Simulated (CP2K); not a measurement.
# C5H10 (3-methyl-1-butene): r2SCAN/def2-SVP

Aim: the energy change on altering one bond length of C5H10 (3-methyl-1-butene) at r2SCAN/def2-SVP, from 2 runs. 

The results are computed with CP2K 2026.2.

### 1 Starting point

C5H10 has 15 atoms, charge 0, and is taken as a singlet. SMILES: `C=CC(C)C`. The coordinates come from a PBE0-D4/def2-TZVP relaxation. This is one conformer, not always the lowest.

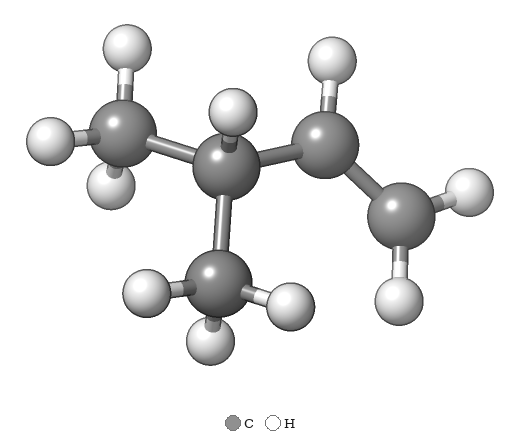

The structure, seen from a chosen angle (carbon grey, hydrogen white).

### 2 A single-point energy at r2SCAN/def2-SVP

Input file qs.inp:

```
&FORCE_EVAL
  METHOD QS
  &DFT
    BASIS_SET_FILE_NAME ./def2_svp.basis
    POTENTIAL_FILE_NAME POTENTIAL
    CHARGE 0
    MULTIPLICITY 1
    &QS
      METHOD GAPW
      EPS_DEFAULT 1.0E-10
    &END QS
    # real-space grids
    &MGRID
      CUTOFF 280
      REL_CUTOFF 50
      NGRIDS 4
    &END MGRID
    # isolated system
    &POISSON
      PERIODIC NONE
      POISSON_SOLVER MULTIPOLE
    &END POISSON
    # SCF settings
    &SCF
      SCF_GUESS ATOMIC
      EPS_SCF 1.0E-07
      MAX_SCF 150
      ADDED_MOS 10
      &DIAGONALIZATION
        ALGORITHM STANDARD
      &END DIAGONALIZATION
      &MIXING
        METHOD PULAY_MIXING
        ALPHA 0.3
        NBUFFER 8
      &END MIXING
    &END SCF
    &XC
      &XC_FUNCTIONAL
        &MGGA_X_R2SCAN
        &END MGGA_X_R2SCAN
        &MGGA_C_R2SCAN
        &END MGGA_C_R2SCAN
      &END XC_FUNCTIONAL
    &END XC
    # extra output
    &PRINT
      &MOMENTS
        PERIODIC F
        REFERENCE COM
        MAX_MOMENT 1
      &END MOMENTS
      &MO ON
        ENERGIES T
        OCCUPATION_NUMBERS T
        NDIGITS 6
        &EACH
          QS_SCF 0
        &END EACH
        ADD_LAST NUMERIC
      &END MO
      &LOWDIN ON
      &END LOWDIN
      &HIRSHFELD OFF
      &END HIRSHFELD
      &MO_MOLDEN ON
        NDIGITS 8
      &END MO_MOLDEN
    &END PRINT
  &END DFT
  &SUBSYS
    # vacuum box
    &CELL
      ABC [angstrom] 11.1 11.2 10.5
      PERIODIC NONE
    &END CELL
    &COORD
      C     -1.650600     0.611500     1.131300
      C     -0.550400    -0.127700     1.102700
      C      0.571800    -0.035700     0.113600
      C      0.789600    -1.393500    -0.552500
      C      0.391400     1.059600    -0.922200
      H     -2.409300     0.455700     1.889300
      H     -1.838800     1.396700     0.407500
      H     -0.426900    -0.902500     1.858500
      H      1.480200     0.189200     0.691400
      H      0.944200    -2.181400     0.188800
      H      1.663700    -1.370700    -1.208000
      H     -0.080500    -1.667700    -1.155400
      H      0.280400     2.041400    -0.456600
      H     -0.494200     0.875200    -1.537200
      H      1.255500     1.099700    -1.589100
    &END COORD
    &TOPOLOGY
      &CENTER_COORDINATES
      &END CENTER_COORDINATES
    &END TOPOLOGY
    &KIND C
      BASIS_SET def2-SVP
      POTENTIAL ALL
      LEBEDEV_GRID 194
      RADIAL_GRID 100
    &END KIND
    &KIND H
      BASIS_SET def2-SVP
      POTENTIAL ALL
      LEBEDEV_GRID 194
      RADIAL_GRID 100
    &END KIND
  &END SUBSYS
&END FORCE_EVAL

&GLOBAL
  PROJECT_NAME qs
  RUN_TYPE ENERGY
  PRINT_LEVEL MEDIUM
&END GLOBAL
```

On the command line:

```console
$ OMP_NUM_THREADS=1 cp2k.psmp -i qs.inp -o qs.out
```

What it wrote:

```text
CP2K| version string:                                       CP2K version 2026.2
[...]
 GLOBAL| Method name                                                        CP2K
[...]
 GLOBAL| Run type                                                         ENERGY
[...]
 DFT| Spin restricted Kohn-Sham (RKS) calculation                            RKS
 DFT| Multiplicity                                                             1
[...]
 DFT| Charge                                                                   0
[...]
 FUNCTIONAL| MGGA_X_R2SCAN:
[...]
 FUNCTIONAL| MGGA_C_R2SCAN:
[...]
 QS| Method:                                                                GAPW
[...]
 QS| Density cutoff [a.u.]:                                                140.0
[...]
 QS| Relative density cutoff [a.u.]:                                        25.0
[...]
                             - Atoms:                                         15
[...]
                             - Spherical basis functions:                    120
[...]
 Number of electrons:                                                         40
[...]
     1 NoMix/Diag. 0.30E+00    2.1     0.53874866      -196.9816307079 -1.97E+02
[...]
    23 Pulay/Diag. 0.30E+00    2.4     0.00000004      -196.2547965530 -4.40E-08
  *** SCF run converged in    23 steps ***
[...]
  Overlap energy of the core charge distribution:               0.00001422238054
  Self energy of the core charge distribution:               -159.66847268394997
  Core Hamiltonian energy:                                    -31.44376675482128
  Hartree energy:                                              65.09831446712181
  Exchange-correlation energy:                                -13.50445531791237
[...]
                     Mulliken Population Analysis
 #  Atom  Element  Kind  Atomic population                           Net charge
       1     C        1          6.078722                             -0.078722
       2     C        1          6.075458                             -0.075458
       3     C        1          6.128501                             -0.128501
       4     C        1          6.027317                             -0.027317
       5     C        1          6.018500                             -0.018500
       6     H        2          0.960332                              0.039668
       7     H        2          0.965298                              0.034702
       8     H        2          0.981402                              0.018598
       9     H        2          0.963229                              0.036771
      10     H        2          0.968316                              0.031684
      11     H        2          0.968334                              0.031666
      12     H        2          0.966162                              0.033838
[...]
  Dipole moment [Debye]
    X=  0.4081937E+00 Y= -0.1233786E+00 Z= -0.1476712E+00  Total=      0.4512772
 ENERGY| Total FORCE_EVAL ( QS ) energy [hartree]           -196.254796552995913
[...]
```

Run time: 55 s. Hardware: 1 thread of Arm Neoverse V1, shared host; peak memory 1.2 GiB.

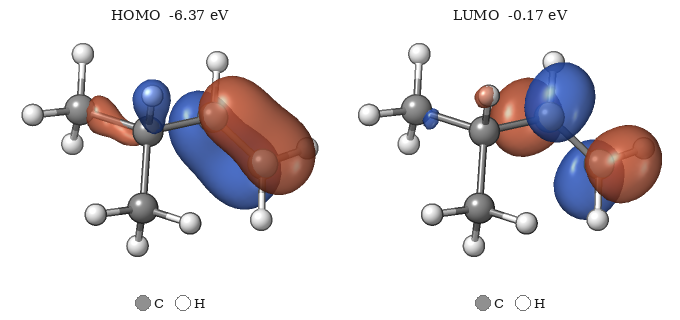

Frontier orbitals of this run, surfaces at ±0.2 Å^-3/2.

### 3 The distorted shape, same level

Input file run.inp:

```
&GLOBAL
    PROJECT run
    RUN_TYPE ENERGY
    PRINT_LEVEL MEDIUM
&END GLOBAL

&FORCE_EVAL
    METHOD QS
    &DFT
        BASIS_SET_FILE_NAME ./def2_svp.basis
        POTENTIAL_FILE_NAME POTENTIAL
        CHARGE 0
        MULTIPLICITY 1
        &QS
            METHOD GAPW
            EPS_DEFAULT 1.0E-10
        &END QS
        &MGRID
            CUTOFF 280
            REL_CUTOFF 50
            NGRIDS 4
        &END MGRID
        &POISSON
            PERIODIC NONE
            POISSON_SOLVER MULTIPOLE
        &END POISSON
        &SCF
            SCF_GUESS ATOMIC
            EPS_SCF 1.0E-06
            MAX_SCF 50
            &OT ON
                MINIMIZER DIIS
                PRECONDITIONER FULL_ALL
            &END OT
            &OUTER_SCF
                EPS_SCF 1.0E-06
                MAX_SCF 10
            &END OUTER_SCF
        &END SCF
        &XC
            &XC_FUNCTIONAL
                &MGGA_X_R2SCAN
                &END MGGA_X_R2SCAN
                &MGGA_C_R2SCAN
                &END MGGA_C_R2SCAN
            &END XC_FUNCTIONAL
        &END XC
        &PRINT
            &MOMENTS
                PERIODIC F
                REFERENCE COM
                MAX_MOMENT 1
            &END MOMENTS
            &MO_CUBES
                NLUMO 3
                NHOMO -1
                WRITE_CUBE F
            &END MO_CUBES
            &LOWDIN ON
            &END LOWDIN
            &HIRSHFELD OFF
            &END HIRSHFELD
            &MO_MOLDEN ON
                NDIGITS 8
                NLUMO 3
            &END MO_MOLDEN
        &END PRINT
    &END DFT
    &SUBSYS
        &CELL
            ABC [angstrom] 11.2 12.3 10.6
            PERIODIC NONE
        &END CELL
        &COORD
            C      4.235078     7.374630     6.357095
            C      5.335278     6.635430     6.328495
            C      6.457478     6.727430     5.339395
            C      6.849522     4.283370     4.140405
            C      6.277078     7.822730     4.303595
            H      3.476378     7.218830     7.115095
            H      4.046878     8.159830     5.633295
            H      5.458778     5.860630     7.084295
            H      7.365878     6.952330     5.917195
            H      7.004122     3.495471     4.881705
            H      7.723622     4.306170     3.484905
            H      5.979422     4.009171     3.537505
            H      6.166078     8.804530     4.769195
            H      5.391478     7.638330     3.688595
            H      7.141178     7.862830     3.636695
        &END COORD
        &KIND C
            BASIS_SET def2-SVP
            POTENTIAL ALL
            LEBEDEV_GRID 194
            RADIAL_GRID 100
        &END KIND
        &KIND H
            BASIS_SET def2-SVP
            POTENTIAL ALL
            LEBEDEV_GRID 194
            RADIAL_GRID 100
        &END KIND
    &END SUBSYS
&END FORCE_EVAL
```

On the command line:

```console
$ OMP_NUM_THREADS=1 cp2k.psmp -i run.inp > run.out 2>&1
```

What it wrote (excerpt; [...] marks lines left out):

```text
CP2K| version string:                                       CP2K version 2026.2
[...]
 GLOBAL| Method name                                                        CP2K
[...]
 GLOBAL| Run type                                                         ENERGY
[...]
 DFT| Spin restricted Kohn-Sham (RKS) calculation                            RKS
 DFT| Multiplicity                                                             1
[...]
 DFT| Charge                                                                   0
[...]
 FUNCTIONAL| MGGA_X_R2SCAN:
[...]
 FUNCTIONAL| MGGA_C_R2SCAN:
[...]
 QS| Method:                                                                GAPW
[...]
 QS| Density cutoff [a.u.]:                                                140.0
[...]
 QS| Relative density cutoff [a.u.]:                                        25.0
[...]
                             - Atoms:                                         15
[...]
                             - Spherical basis functions:                    120
[...]
 Number of electrons:                                                         40
[...]
     1 OT DIIS     0.15E+00    2.1     0.19832028      -184.8803415262 -1.85E+02
[...]
    37 OT DIIS     0.15E+00    2.4     0.00000078      -196.1113996581 -1.61E-09
  *** SCF run converged in    37 steps ***
[...]
  Overlap energy of the core charge distribution:               0.00001416226226
  Self energy of the core charge distribution:               -159.66847268394997
  Core Hamiltonian energy:                                    -31.91293696399799
  Hartree energy:                                              65.55933819134896
  Exchange-correlation energy:                                -13.29223059405159
[...]
 WARNING : did not converge in ot_eigensolver
 number of iterations          299  exceeded maximum
 current gradient / target gradient   5.2472788480174376E-005  /    1.0000000000000001E-005
[...]
                     Mulliken Population Analysis
 #  Atom  Element  Kind  Atomic population                           Net charge
       1     C        1          6.066726                             -0.066726
[...]
  Dipole moment [Debye]
    X= -0.3560162E-01 Y=  0.5409467E+00 Z=  0.6615535E-01  Total=      0.5461386
[...]
 HOMO - LUMO gap [eV] :    2.452236
 ENERGY| Total FORCE_EVAL ( QS ) energy [hartree]           -196.111399658064556
[...]
```

Run time: 91 s. Hardware: 1 thread of Arm Neoverse V1, shared host; peak memory 0.79 GiB.

### 4 Outcome

Level: r2SCAN/def2-SVP.

| quantity | value |
| --- | --- |
| first shape: total energy | -196.25480 Eh |
| first shape: dipole moment | 0.45 D |
| first shape: HOMO energy | -6.37 eV |
| first shape: LUMO energy | -0.17 eV |
| first shape: HOMO–LUMO gap | 6.20 eV |
| distorted shape: total energy | -196.11140 Eh |
| distorted shape: dipole moment | 0.55 D |
| distorted shape: HOMO energy | -5.46 eV |
| distorted shape: LUMO energy | -3.01 eV |
| distorted shape: HOMO–LUMO gap | 2.45 eV |
| energy change with the C3–C4 bond stretched from 1.528 to 2.750 Å | 3.902 eV |

What this shows: One bond (distorted shape) is far stretched, which a spin-restricted single reference describes badly; a broken-symmetry solution may lie lower. With the C3–C4 bond stretched from 1.528 to 2.750 Å the energy rises by 3.90 eV (376 kJ/mol). The first shape isn't relaxed at this level, so the change isn't measured from a minimum. A restricted reference can't describe the breaking bond well at this length.
